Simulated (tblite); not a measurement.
# Geometry relaxation of C3H5NO2Si (part 1 of 2)

The run: geometry relaxation of C3H5NO2Si, SMILES O[SiH2]c1ccon1. Method and program: GFN2-xTB geometry optimisation, gas phase (tblite 0.8.0).

It belongs to a series of runs on one base structure; here: ring CH replaced by N.

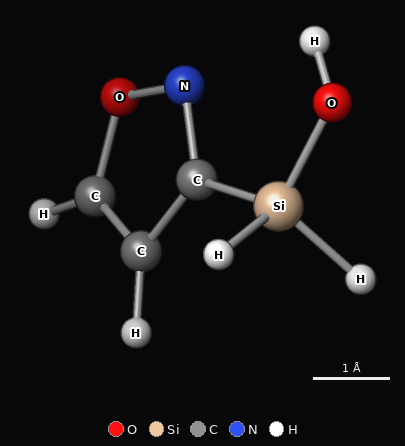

The input geometry (ball-and-stick view, seen at a tilt).

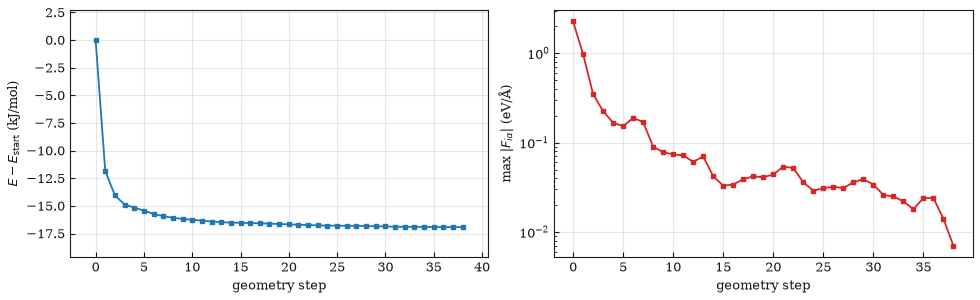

Progress of the relaxation, step by step (steps are counted from 0).

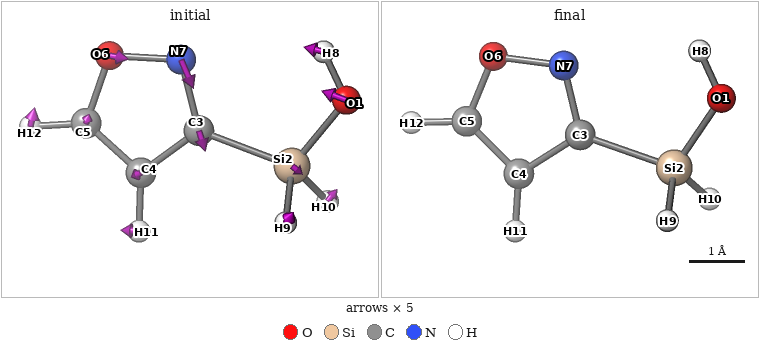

Before (left) and after (right) the relaxation, at one scale (ball-and-stick view, seen at a tilt). The pink arrows give the displacements, magnified 5 times. The atom that moves furthest after the best rigid fit is N7 (0.12 Å). By element the largest moves are N 0.12 Å, O 0.10 Å, C 0.08 Å, H 0.08 Å, Si 0.05 Å. Among the contacts that change: Si2–H10 1.498 → 1.462 Å, C3–N7 1.342 → 1.308 Å, O1–Si2 1.651 → 1.619 Å, C3–C4 1.395 → 1.420 Å. Among the angles that change: H9–Si2–H10 106.8° → 112.6°, Si2–O1–H8 113.9° → 119.7°, Si2–C3–C4 125.7° → 130.7°. The energy falls by 16.9 kJ/mol in 38 geometry steps. The largest force component goes from 2.3 to 0.007 eV/Å. (Atoms are counted from 1 in the order of the input.)

The input and output of the run follow.

The input
```
{"job": {"kind": "relax", "xc": "GFN2-xTB", "basis": "xTB"}, "charge": 0, "multiplicity": 1}
O     -2.733300     0.721300     0.340400
Si    -1.658300    -0.507800     0.098900
C      0.118600     0.111500     0.002500
C      1.247700    -0.681600    -0.203100
C      2.281700     0.210200    -0.197200
O      1.794200     1.467000    -0.032200
N      0.419500     1.416400     0.096900
H     -2.318900     1.606000     0.393700
H     -2.021200    -1.238200    -1.131000
H     -1.798300    -1.476000     1.233200
H      1.319100    -1.762500    -0.312300
H      3.350300     0.133200    -0.315900
```

The first line tells a small driver script what to run in tblite; the rest is the geometry in Å.

Launched with:
```bash
OMP_NUM_THREADS=1 python <driver script> task.json out
```

Log
```
step      E/eV     max force
  0    -591.81671    2.526
  1    -591.93954    1.002
  2    -591.96240    0.380
  3    -591.97091    0.243
  4    -591.97386    0.183
  5    -591.97662    0.153
  6    -591.97978    0.195
  7    -591.98179    0.182
  8    -591.98339    0.103
  9    -591.98439    0.082
 10    -591.98523    0.092
 11    -591.98602    0.094
 12    -591.98684    0.082
 13    -591.98750    0.074
 14    -591.98787    0.047
 15    -591.98808    0.036
 16    -591.98828    0.039
 17    -591.98853    0.046
 18    -591.98884    0.047
 19    -591.98917    0.045
 20    -591.98950    0.045
 21    -591.98984    0.054
 22    -591.99018    0.053
 23    -591.99047    0.038
 24    -591.99066    0.035
 25    -591.99076    0.031
 26    -591.99084    0.032
 27    -591.99093    0.033
 28    -591.99108    0.040
 29    -591.99129    0.040
 30    -591.99151    0.040
 31    -591.99167    0.029
 32    -591.99177    0.026
 33    -591.99184    0.025
 34    -591.99191    0.024
 35    -591.99198    0.026
 36    -591.99205    0.025
 37    -591.99210    0.016
 38    -591.99212    0.009
```

Trajectory as extended XYZ (Å, eV, eV/Å), 39 frames, from step=0 to step=38
```
12
Properties=species:S:1:pos:R:3:forces:R:3 step=0 energy=-591.81671
O    -2.7333    0.7213    0.3404    1.2640   0.2870  -0.1230
Si   -1.6583   -0.5078    0.0989   -0.8600  -0.1410   0.3960
C     0.1186    0.1115    0.0025   -1.2640   1.5210   0.1330
C     1.2477   -0.6816   -0.2031    1.0100  -0.4150   0.0190
C     2.2817    0.2102   -0.1972   -0.3130   1.0010  -0.0100
O     1.7942    1.4670   -0.0322   -0.2020  -0.5650   0.0170
N     0.4195    1.4164    0.0969    1.0620  -2.2750  -0.2820
H    -2.3189    1.6060    0.3937   -0.5420  -0.7480  -0.0270
H    -2.0212   -1.2382   -1.1310    0.1180   0.2480   0.0920
H    -1.7983   -1.4760    1.2332    0.1390   0.4340  -0.3170
H     1.3191   -1.7625   -0.3123   -0.1780   0.6640   0.0690
H     3.3503    0.1332   -0.3159   -0.2340  -0.0110   0.0350
12
Properties=species:S:1:pos:R:3:forces:R:3 step=1 energy=-591.93954
O    -2.7152    0.7254    0.3387    0.4500  -0.3420  -0.0970
Si   -1.6705   -0.5098    0.1046   -0.4080  -0.1590   0.1910
C     0.1006    0.1332    0.0044   -0.1300  -0.9760  -0.1860
C     1.2621   -0.6875   -0.2028   -0.0160   0.6930   0.1910
C     2.2772    0.2245   -0.1974    0.0680  -0.1870  -0.1270
O     1.7913    1.4589   -0.0319   -0.0270  -0.0240   0.0370
N     0.4347    1.3839    0.0929    0.3010   0.0860   0.0100
H    -2.3267    1.5953    0.3933   -0.0940   0.1450   0.0220
H    -2.0195   -1.2347   -1.1297    0.0880   0.2220   0.0650
H    -1.7963   -1.4698    1.2287    0.0990   0.3110  -0.1640
H     1.3165   -1.7530   -0.3113   -0.0650   0.1850   0.0180
H     3.3470    0.1330   -0.3154   -0.2670   0.0460   0.0400
12
Properties=species:S:1:pos:R:3:forces:R:3 step=2 energy=-591.96240
O    -2.7063    0.7212    0.3371    0.1870  -0.0860  -0.0370
Si   -1.6780   -0.5123    0.1081   -0.0770  -0.2430   0.0390
C     0.0962    0.1226    0.0021    0.1010  -0.3500  -0.1070
C     1.2640   -0.6786   -0.2001   -0.2050  -0.0520   0.0920
C     2.2775    0.2239   -0.1992    0.1770   0.0550  -0.0780
O     1.7905    1.4574   -0.0314    0.0140  -0.0200   0.0220
N     0.4410    1.3805    0.0924   -0.0960  -0.1410   0.0160
H    -2.3291    1.5958    0.3936   -0.0720   0.1280   0.0170
H    -2.0180   -1.2311   -1.1286    0.0550   0.1800   0.0230
H    -1.7946   -1.4646    1.2258    0.0650   0.1960  -0.0360
H     1.3153   -1.7491   -0.3109   -0.0390   0.3130   0.0310
H     3.3428    0.1336   -0.3148   -0.1100   0.0190   0.0180
12
Properties=species:S:1:pos:R:3:forces:R:3 step=3 energy=-591.97091
O    -2.6987    0.7184    0.3357    0.0410   0.0730   0.0000
Si   -1.6826   -0.5182    0.1103    0.1650  -0.1310  -0.0670
C     0.0958    0.1135   -0.0007    0.0370  -0.0700  -0.0290
C     1.2612   -0.6772   -0.1973    0.0990   0.0280   0.0240
C     2.2809    0.2257   -0.2013   -0.2250  -0.0480  -0.0120
O     1.7904    1.4561   -0.0307   -0.0280  -0.0300   0.0120
N     0.4420    1.3747    0.0924   -0.1970  -0.1420   0.0140
H    -2.3317    1.5979    0.3940   -0.0570   0.0730   0.0090
H    -2.0164   -1.2261   -1.1278    0.0170   0.1140  -0.0520
H    -1.7926   -1.4586    1.2238    0.0350   0.0620   0.1060
H     1.3139   -1.7410   -0.3101   -0.0130   0.0770   0.0090
H     3.3390    0.1342   -0.3142    0.1270  -0.0060  -0.0120
12
Properties=species:S:1:pos:R:3:forces:R:3 step=4 energy=-591.97386
O    -2.6955    0.7185    0.3352    0.0460   0.0170  -0.0060
Si   -1.6817   -0.5220    0.1100    0.1410   0.0020  -0.0580
C     0.0961    0.1092   -0.0021   -0.0150   0.0110   0.0030
C     1.2622   -0.6759   -0.1961    0.0360  -0.1240  -0.0100
C     2.2783    0.2253   -0.2022    0.0560   0.0350  -0.0100
O     1.7898    1.4552   -0.0303   -0.1170  -0.0170   0.0140
N     0.4394    1.3707    0.0926   -0.1670  -0.0750   0.0110
H    -2.3335    1.5997    0.3943   -0.0360   0.0710   0.0070
H    -2.0155   -1.2227   -1.1283    0.0010   0.0770  -0.0940
H    -1.7914   -1.4557    1.2248    0.0270   0.0160   0.1450
H     1.3133   -1.7373   -0.3098    0.0060  -0.0120   0.0000
H     3.3398    0.1343   -0.3142    0.0220  -0.0010  -0.0030
12
Properties=species:S:1:pos:R:3:forces:R:3 step=5 energy=-591.97662
O    -2.6918    0.7185    0.3347    0.0720   0.0020  -0.0100
Si   -1.6786   -0.5248    0.1088    0.0460   0.0680  -0.0120
C     0.0958    0.1052   -0.0032    0.0040   0.0200   0.0170
C     1.2634   -0.6767   -0.1952    0.0310  -0.0680  -0.0250
C     2.2779    0.2256   -0.2032    0.0720   0.0470   0.0090
O     1.7870    1.4542   -0.0297   -0.1530   0.0000   0.0120
N     0.4346    1.3666    0.0930   -0.0750  -0.0300   0.0020
H    -2.3356    1.6027    0.3946   -0.0310   0.0250   0.0020
H    -2.0149   -1.2185   -1.1305   -0.0060   0.0490  -0.1130
H    -1.7900   -1.4530    1.2283    0.0260   0.0090   0.1310
H     1.3129   -1.7349   -0.3095    0.0240  -0.1320  -0.0120
H     3.3404    0.1344   -0.3142   -0.0090   0.0110  -0.0010
12
Properties=species:S:1:pos:R:3:forces:R:3 step=6 energy=-591.97978
O    -2.6851    0.7187    0.3337    0.0600  -0.0100  -0.0110
Si   -1.6740   -0.5273    0.1073   -0.0680   0.0700   0.0440
C     0.0962    0.0997   -0.0044   -0.0060  -0.0350   0.0270
C     1.2658   -0.6782   -0.1944    0.0300  -0.0590  -0.0460
C     2.2777    0.2266   -0.2042    0.0480   0.0530   0.0330
O     1.7801    1.4530   -0.0287   -0.1100   0.0400   0.0040
N     0.4268    1.3606    0.0935    0.0390   0.0450  -0.0060
H    -2.3390    1.6069    0.3952   -0.0110  -0.0060  -0.0020
H    -2.0140   -1.2118   -1.1359   -0.0070   0.0290  -0.0990
H    -1.7873   -1.4490    1.2356    0.0260   0.0250   0.0740
H     1.3129   -1.7348   -0.3094    0.0450  -0.1890  -0.0190
H     3.3412    0.1349   -0.3143   -0.0470   0.0380   0.0030
12
Properties=species:S:1:pos:R:3:forces:R:3 step=7 energy=-591.98179
O    -2.6796    0.7189    0.3328    0.0150  -0.0010  -0.0060
Si   -1.6717   -0.5285    0.1069   -0.1140   0.0230   0.0520
C     0.0964    0.0950   -0.0049    0.0220  -0.0400   0.0250
C     1.2683   -0.6805   -0.1947    0.0120  -0.0200  -0.0430
C     2.2776    0.2281   -0.2043    0.0010   0.0300   0.0400
O     1.7737    1.4528   -0.0279   -0.0310   0.0460  -0.0060
N     0.4217    1.3569    0.0938    0.0650   0.0180  -0.0120
H    -2.3417    1.6099    0.3955    0.0100  -0.0130  -0.0050
H    -2.0135   -1.2063   -1.1414   -0.0030   0.0270  -0.0610
H    -1.7850   -1.4454    1.2420    0.0230   0.0390   0.0270
H     1.3137   -1.7376   -0.3096    0.0610  -0.1700  -0.0190
H     3.3414    0.1359   -0.3143   -0.0610   0.0620   0.0060
12
Properties=species:S:1:pos:R:3:forces:R:3 step=8 energy=-591.98339
O    -2.6750    0.7193    0.3321   -0.0420   0.0190   0.0030
Si   -1.6716   -0.5295    0.1073   -0.0900  -0.0200   0.0290
C     0.0972    0.0906   -0.0048    0.0040  -0.0550   0.0170
C     1.2705   -0.6831   -0.1957    0.0080  -0.0290  -0.0320
C     2.2771    0.2299   -0.2036   -0.0390   0.0010   0.0320
O     1.7681    1.4535   -0.0274    0.0460   0.0210  -0.0130
N     0.4180    1.3536    0.0938    0.0480  -0.0030  -0.0090
H    -2.3437    1.6124    0.3957    0.0290  -0.0110  -0.0060
H    -2.0131   -1.2010   -1.1469    0.0000   0.0300  -0.0140
H    -1.7826   -1.4417    1.2478    0.0150   0.0410  -0.0040
H     1.3156   -1.7428   -0.3101    0.0710  -0.0740  -0.0110
H     3.3405    0.1381   -0.3142   -0.0500   0.0780   0.0080
12
Properties=species:S:1:pos:R:3:forces:R:3 step=9 energy=-591.98439
O    -2.6733    0.7201    0.3318   -0.0720   0.0220   0.0080
Si   -1.6729   -0.5303    0.1079   -0.0480  -0.0240   0.0010
C     0.0975    0.0872   -0.0043    0.0080  -0.0330   0.0050
C     1.2721   -0.6856   -0.1971   -0.0070  -0.0110  -0.0100
C     2.2762    0.2310   -0.2026   -0.0440  -0.0290   0.0130
O     1.7657    1.4543   -0.0273    0.0600  -0.0180  -0.0130
N     0.4167    1.3516    0.0937    0.0090  -0.0450  -0.0050
H    -2.3443    1.6136    0.3957    0.0410  -0.0030  -0.0060
H    -2.0129   -1.1973   -1.1506    0.0000   0.0310   0.0150
H    -1.7809   -1.4388    1.2514    0.0050   0.0320  -0.0100
H     1.3182   -1.7473   -0.3106    0.0740   0.0000  -0.0060
H     3.3391    0.1409   -0.3140   -0.0250   0.0780   0.0070
12
Properties=species:S:1:pos:R:3:forces:R:3 step=10 energy=-591.98523
O    -2.6735    0.7210    0.3316   -0.0740   0.0260   0.0100
Si   -1.6752   -0.5310    0.1085    0.0000  -0.0010  -0.0190
C     0.0979    0.0842   -0.0038   -0.0140  -0.0250  -0.0060
C     1.2731   -0.6878   -0.1983   -0.0090  -0.0180   0.0090
C     2.2751    0.2314   -0.2015   -0.0240  -0.0430  -0.0090
O     1.7647    1.4545   -0.0275    0.0330  -0.0510  -0.0070
N     0.4160    1.3492    0.0935   -0.0200  -0.0470   0.0020
H    -2.3438    1.6144    0.3956    0.0410  -0.0090  -0.0060
H    -2.0128   -1.1940   -1.1532   -0.0040   0.0260   0.0290
H    -1.7795   -1.4361    1.2540   -0.0060   0.0180  -0.0060
H     1.3218   -1.7510   -0.3112    0.0700   0.0590  -0.0010
H     3.3373    0.1447   -0.3137    0.0070   0.0640   0.0050
12
Properties=species:S:1:pos:R:3:forces:R:3 step=11 energy=-591.98602
O    -2.6750    0.7223    0.3317   -0.0540   0.0120   0.0070
Si   -1.6775   -0.5314    0.1089    0.0230   0.0330  -0.0230
C     0.0979    0.0808   -0.0034   -0.0160  -0.0040  -0.0150
C     1.2738   -0.6903   -0.1994   -0.0130  -0.0070   0.0270
C     2.2738    0.2310   -0.2007    0.0060  -0.0450  -0.0270
O     1.7643    1.4537   -0.0279   -0.0170  -0.0660   0.0030
N     0.4153    1.3464    0.0933   -0.0390  -0.0490   0.0060
H    -2.3425    1.6147    0.3953    0.0380  -0.0110  -0.0060
H    -2.0129   -1.1905   -1.1551   -0.0110   0.0170   0.0300
H    -1.7784   -1.4332    1.2563   -0.0150   0.0060  -0.0020
H     1.3266   -1.7537   -0.3118    0.0610   0.0720   0.0000
H     3.3357    0.1495   -0.3133    0.0370   0.0410   0.0010
12
Properties=species:S:1:pos:R:3:forces:R:3 step=12 energy=-591.98684
O    -2.6774    0.7238    0.3318   -0.0190   0.0090   0.0030
Si   -1.6799   -0.5310    0.1089    0.0310   0.0550  -0.0130
C     0.0976    0.0768   -0.0033   -0.0260  -0.0020  -0.0200
C     1.2744   -0.6929   -0.2000   -0.0040  -0.0060   0.0330
C     2.2727    0.2297   -0.2003    0.0370  -0.0250  -0.0350
O     1.7632    1.4516   -0.0281   -0.0610  -0.0530   0.0130
N     0.4139    1.3424    0.0932   -0.0400  -0.0220   0.0090
H    -2.3404    1.6149    0.3949    0.0270  -0.0220  -0.0060
H    -2.0132   -1.1863   -1.1566   -0.0200   0.0050   0.0240
H    -1.7774   -1.4298    1.2587   -0.0240  -0.0020  -0.0050
H     1.3331   -1.7555   -0.3124    0.0440   0.0530  -0.0010
H     3.3347    0.1556   -0.3128    0.0560   0.0110  -0.0030
12
Properties=species:S:1:pos:R:3:forces:R:3 step=13 energy=-591.98750
O    -2.6797    0.7253    0.3320    0.0090  -0.0060  -0.0010
Si   -1.6815   -0.5299    0.1088    0.0120   0.0500   0.0040
C     0.0970    0.0730   -0.0036   -0.0130   0.0000  -0.0170
C     1.2749   -0.6952   -0.1998    0.0080   0.0040   0.0270
C     2.2722    0.2281   -0.2006    0.0420   0.0040  -0.0290
O     1.7611    1.4489   -0.0281   -0.0700  -0.0180   0.0170
N     0.4119    1.3386    0.0933   -0.0290  -0.0080   0.0070
H    -2.3382    1.6147    0.3944    0.0200  -0.0140  -0.0040
H    -2.0138   -1.1824   -1.1576   -0.0270  -0.0060   0.0180
H    -1.7770   -1.4268    1.2607   -0.0300  -0.0030  -0.0130
H     1.3395   -1.7561   -0.3130    0.0270   0.0090  -0.0040
H     3.3348    0.1610   -0.3125    0.0510  -0.0130  -0.0050
12
Properties=species:S:1:pos:R:3:forces:R:3 step=14 energy=-591.98787
O    -2.6808    0.7261    0.3321    0.0190   0.0020  -0.0020
Si   -1.6821   -0.5286    0.1088   -0.0050   0.0200   0.0110
C     0.0964    0.0706   -0.0042   -0.0030  -0.0120  -0.0100
C     1.2754   -0.6963   -0.1992    0.0210   0.0040   0.0120
C     2.2724    0.2273   -0.2014    0.0270   0.0260  -0.0130
O     1.7588    1.4471   -0.0277   -0.0420   0.0160   0.0130
N     0.4101    1.3360    0.0935   -0.0150   0.0040   0.0030
H    -2.3365    1.6145    0.3941    0.0140  -0.0090  -0.0030
H    -2.0146   -1.1801   -1.1578   -0.0300  -0.0100   0.0150
H    -1.7773   -1.4250    1.2616   -0.0310  -0.0010  -0.0190
H     1.3436   -1.7562   -0.3134    0.0160  -0.0190  -0.0040
H     3.3359    0.1639   -0.3124    0.0280  -0.0210  -0.0050
12
Properties=species:S:1:pos:R:3:forces:R:3 step=15 energy=-591.98808
O    -2.6810    0.7265    0.3321    0.0160   0.0010  -0.0010
Si   -1.6823   -0.5277    0.1089   -0.0150  -0.0060   0.0090
C     0.0961    0.0692   -0.0047    0.0120  -0.0160  -0.0030
C     1.2760   -0.6967   -0.1986    0.0260   0.0050  -0.0010
C     2.2729    0.2274   -0.2020    0.0050   0.0330   0.0010
O     1.7569    1.4465   -0.0273   -0.0090   0.0320   0.0070
N     0.4088    1.3348    0.0937   -0.0060  -0.0030  -0.0010
H    -2.3355    1.6142    0.3939    0.0140   0.0050  -0.0010
H    -2.0156   -1.1792   -1.1575   -0.0300  -0.0100   0.0150
H    -1.7781   -1.4242    1.2617   -0.0310  -0.0010  -0.0180
H     1.3459   -1.7563   -0.3137    0.0110  -0.0230  -0.0030
H     3.3370    0.1648   -0.3124    0.0050  -0.0170  -0.0030
12
Properties=species:S:1:pos:R:3:forces:R:3 step=16 energy=-591.98828
O    -2.6809    0.7269    0.3321    0.0110   0.0120   0.0010
Si   -1.6827   -0.5270    0.1092   -0.0120  -0.0270   0.0000
C     0.0961    0.0679   -0.0052    0.0190  -0.0210   0.0040
C     1.2771   -0.6970   -0.1981    0.0270   0.0030  -0.0130
C     2.2735    0.2281   -0.2025   -0.0110   0.0290   0.0140
O     1.7552    1.4466   -0.0268    0.0200   0.0340  -0.0010
N     0.4075    1.3337    0.0938    0.0010  -0.0070  -0.0030
H    -2.3343    1.6141    0.3937    0.0130   0.0110   0.0000
H    -2.0171   -1.1788   -1.1569   -0.0290  -0.0100   0.0130
H    -1.7795   -1.4236    1.2613   -0.0300  -0.0040  -0.0120
H     1.3480   -1.7568   -0.3139    0.0100  -0.0120  -0.0010
H     3.3382    0.1652   -0.3126   -0.0170  -0.0070  -0.0010
12
Properties=species:S:1:pos:R:3:forces:R:3 step=17 energy=-591.98853
O    -2.6807    0.7278    0.3321    0.0080   0.0130   0.0020
Si   -1.6834   -0.5266    0.1094   -0.0040  -0.0380  -0.0100
C     0.0965    0.0658   -0.0057    0.0240  -0.0170   0.0100
C     1.2791   -0.6974   -0.1978    0.0200   0.0030  -0.0220
C     2.2742    0.2296   -0.2030   -0.0250   0.0170   0.0240
O     1.7532    1.4473   -0.0262    0.0390   0.0230  -0.0090
N     0.4059    1.3320    0.0939    0.0060  -0.0160  -0.0050
H    -2.3323    1.6141    0.3934    0.0140   0.0230   0.0010
H    -2.0197   -1.1784   -1.1558   -0.0280  -0.0120   0.0070
H    -1.7819   -1.4230    1.2606   -0.0290  -0.0120   0.0000
H     1.3511   -1.7577   -0.3143    0.0100   0.0090   0.0020
H     3.3393    0.1656   -0.3127   -0.0350   0.0060   0.0020
```

Run time: the GFN2-xTB geometry optimisation behind this (12 atoms in its input) took 0.33 s on one thread of Arm Neoverse N1, with a peak memory of 0.18 GiB. The host was shared with other jobs.
